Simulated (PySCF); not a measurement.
**Geometry relaxation of C3H4F3**

The run: geometry relaxation of C3H4F3, multiplicity 2. Method and program: PBE0-D3(BJ)/def2-SVP geometry optimisation, gas phase (PySCF 2.14.0).

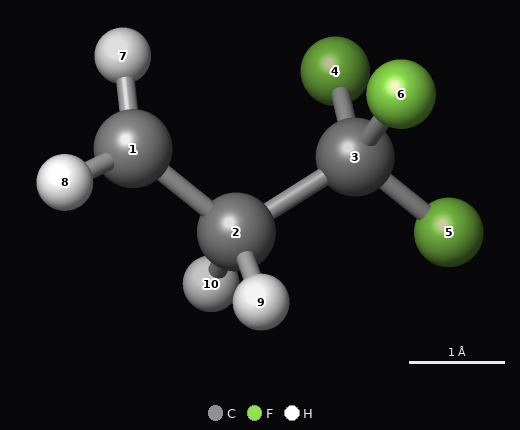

The starting structure (ball-and-stick view, seen at a tilt; atoms are numbered from 1 in the order of the input). Bond lengths as drawn: C–C 1.47 to 1.52 Å, C–F 1.34 Å and C–H 1.07 to 1.10 Å.

**Results in brief**

```csv
quantity,value
outcome,converged
total energy,−415.479082 hartree
⟨S²⟩,0.755
dipole moment,2.14 D
point group,C1
hardware,"1 CPU thread, shared host"
wall time,28 s
peak memory,0.47 GiB
```

**Input**
```
{"job": {"xc": "PBE0", "basis": "def2-SVP", "d3": "d3bj", "grid": 1, "kind": "geom"}, "charge": 0, "multiplicity": 2}
C     -1.273294     0.081661    -0.034944
C      0.000199    -0.660527    -0.073576
C      1.188361     0.250003     0.203338
F      1.281813     1.254077    -0.678639
F      2.352588    -0.418442     0.144424
F      1.133606     0.808961     1.419380
H     -1.315276     1.097834    -0.372482
H     -2.171181    -0.407897     0.279427
H      0.017867    -1.472097     0.658170
H      0.185527    -1.105280    -1.064899
```

The first line tells a small driver script what to run in PySCF; the rest is the geometry in Å.

Command:
```bash
OMP_NUM_THREADS=1 python <driver script> task.json out
```

**What the program printed**
```
step   0  E = -415.47784125  max force = 0.013779
step   1  E = -415.47855145  max force = 0.006365
step   2  E = -415.47896682  max force = 0.003673
step   3  E = -415.47907035  max force = 0.000581
step   4  E = -415.47908197  max force = 0.000318
optimisation converged
```

**Trajectory as extended XYZ (Å, eV, eV/Å), 5 frames, from step=0 to step=4**
```
10
Properties=species:S:1:pos:R:3:forces:R:3 step=0 energy=-11305.72792
C    -1.2733    0.0817   -0.0349    0.3713  -0.2891   0.0538
C     0.0002   -0.6605   -0.0736    0.4552   0.6554   0.0363
C     1.1884    0.2500    0.2033    0.5447  -0.0381   0.1867
F     1.2818    1.2541   -0.6786   -0.2485  -0.1521  -0.0281
F     2.3526   -0.4184    0.1444   -0.2991  -0.0880  -0.0652
F     1.1336    0.8090    1.4194   -0.2068  -0.1458  -0.1257
H    -1.3153    1.0978   -0.3725   -0.0719   0.7085  -0.2625
H    -2.1712   -0.4079    0.2794   -0.6922  -0.3153   0.2050
H     0.0179   -1.4721    0.6582    0.0860  -0.2051   0.1432
H     0.1855   -1.1053   -1.0649    0.0613  -0.1304  -0.1435
10
Properties=species:S:1:pos:R:3:forces:R:3 step=1 energy=-11305.74725
C    -1.2615    0.2438    0.2371   -0.0046   0.1017   0.0590
C    -0.0543   -0.5994    0.0983    0.0056  -0.2675  -0.1650
C     1.2497    0.1452   -0.0477   -0.2710  -0.1512  -0.3273
F     1.1917    0.9952   -1.0838    0.0940   0.0726   0.1227
F     2.2384   -0.7198   -0.3005    0.1187   0.0910   0.1133
F     1.5741    0.8447    1.0350    0.0545   0.0525   0.0684
H    -1.2829    1.2618   -0.1584   -0.0097  -0.0256   0.0005
H    -2.1927   -0.2067    0.5871    0.0325   0.0500   0.0005
H     0.0508   -1.3094    0.9360    0.0242   0.0417  -0.0065
H    -0.1111   -1.2293   -0.8182   -0.0441   0.0349   0.1344
10
Properties=species:S:1:pos:R:3:forces:R:3 step=2 energy=-11305.75855
C    -1.2527    0.2476    0.2381    0.0047   0.0393   0.0222
C    -0.0595   -0.6157    0.0844    0.0665  -0.0842  -0.1225
C     1.2409    0.1384   -0.0576    0.0513   0.0312  -0.0998
F     1.1990    1.0079   -1.0768   -0.0265  -0.0853   0.0107
F     2.2577   -0.7004   -0.2870   -0.0482  -0.0183  -0.0361
F     1.5439    0.8356    1.0349   -0.0370   0.0721   0.1889
H    -1.2630    1.2617   -0.1659   -0.0053  -0.0028  -0.0065
H    -2.1848   -0.1799    0.6099   -0.0006   0.0166   0.0151
H     0.0531   -1.3174    0.9270    0.0157   0.0238   0.0123
H    -0.1325   -1.2515   -0.8220   -0.0205   0.0077   0.0158
10
Properties=species:S:1:pos:R:3:forces:R:3 step=3 energy=-11305.76137
C    -1.2438    0.2511    0.2369   -0.0094  -0.0141   0.0017
C    -0.0588   -0.6242    0.0728    0.0001  -0.0098  -0.0021
C     1.2367    0.1365   -0.0582    0.0267  -0.0030  -0.0257
F     1.1963    1.0075   -1.0743    0.0187  -0.0286   0.0252
F     2.2607   -0.6946   -0.2814   -0.0216   0.0299   0.0011
F     1.5159    0.8307    1.0474    0.0098   0.0076   0.0019
H    -1.2479    1.2628   -0.1725   -0.0042   0.0041  -0.0080
H    -2.1755   -0.1615    0.6253   -0.0086   0.0036   0.0186
H     0.0584   -1.3205    0.9188   -0.0141  -0.0026   0.0123
H    -0.1398   -1.2616   -0.8298    0.0028   0.0129  -0.0250
10
Properties=species:S:1:pos:R:3:forces:R:3 step=4 energy=-11305.76168
C    -1.2450    0.2512    0.2369    0.0008  -0.0076  -0.0060
C    -0.0595   -0.6239    0.0702   -0.0011   0.0001   0.0164
C     1.2380    0.1357   -0.0576    0.0155   0.0006  -0.0087
F     1.2028    1.0059   -1.0736   -0.0058   0.0015   0.0059
F     2.2613   -0.6955   -0.2792   -0.0050  -0.0047   0.0110
F     1.5159    0.8298    1.0488   -0.0022  -0.0036  -0.0069
H    -1.2509    1.2625   -0.1739   -0.0041   0.0004  -0.0072
H    -2.1751   -0.1597    0.6315    0.0042   0.0035   0.0134
H     0.0553   -1.3209    0.9163   -0.0078  -0.0049  -0.0048
H    -0.1405   -1.2589   -0.8345    0.0055   0.0146  -0.0130
```

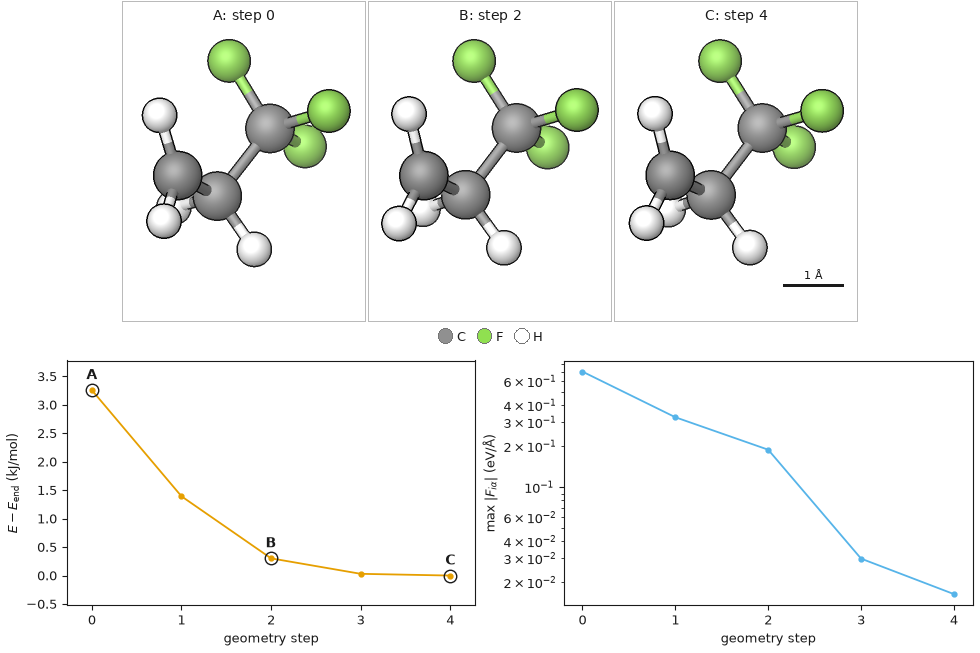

Frames of the relaxation (ball-and-stick view, seen at a tilt) above the curves, on which the letters mark them (steps are counted from 0).

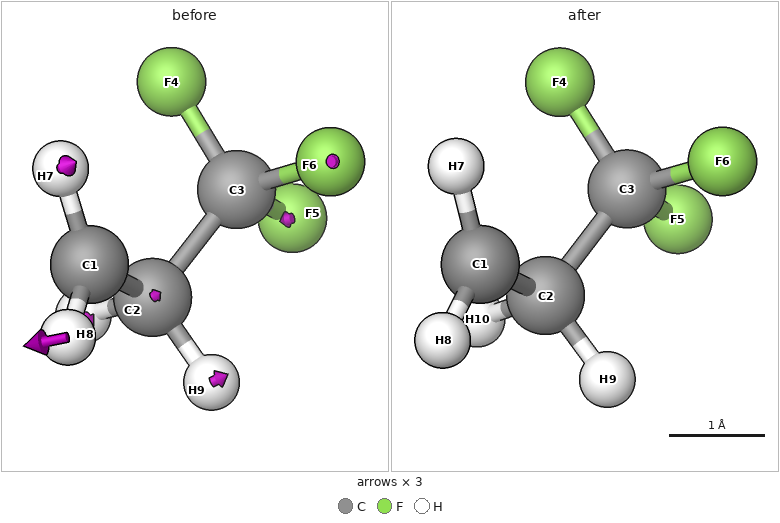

Before (left) and after (right) the relaxation, at one scale (ball-and-stick view, seen at a tilt). The pink arrows give the displacements, magnified 3 times. H8 moves most after the best rigid fit: 0.17 Å. Largest moves by element: H 0.17 Å, F 0.06 Å, C 0.04 Å. Among the contacts that change: C1–H7 1.072 → 1.092 Å, C2–C3 1.522 → 1.509 Å, C2–H9 1.093 → 1.102 Å, C1–C2 1.474 → 1.483 Å. The energy falls by 3.26 kJ/mol in 4 geometry steps. Largest force component: 0.71 eV/Å at the start, 0.016 eV/Å at the end. (Atoms are counted from 1 in the order of the input.)

Hardware used: one thread of Arm Neoverse V1. The machine was shared with other jobs.
